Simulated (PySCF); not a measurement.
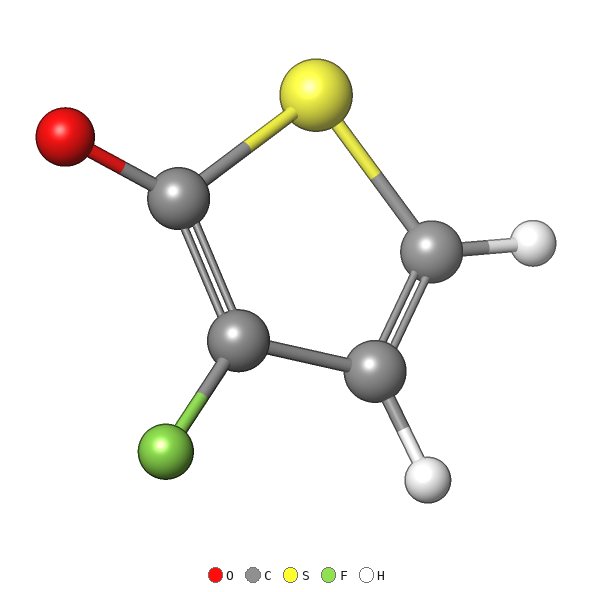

The species has charge −1 and is a spin singlet. Computed geometry: GFN2-xTB optimisation. No frequency run is at hand to confirm it as a minimum. Level of theory: PBE0/def2-SVPD, gas phase (PySCF 2.14.0).

Predict the main results.

The species is C4H2FOS(-) (`[O-]c1sccc1F`).
- HOMO energy (Kohn–Sham orbital): −0.38 eV
- mean static polarisability: 79.7 bohr³

Time and hardware: the TDDFT PBE0/def2-SVPD run behind this needed 19 s of wall time on one thread of Intel Xeon Platinum 8488C. Shared host.
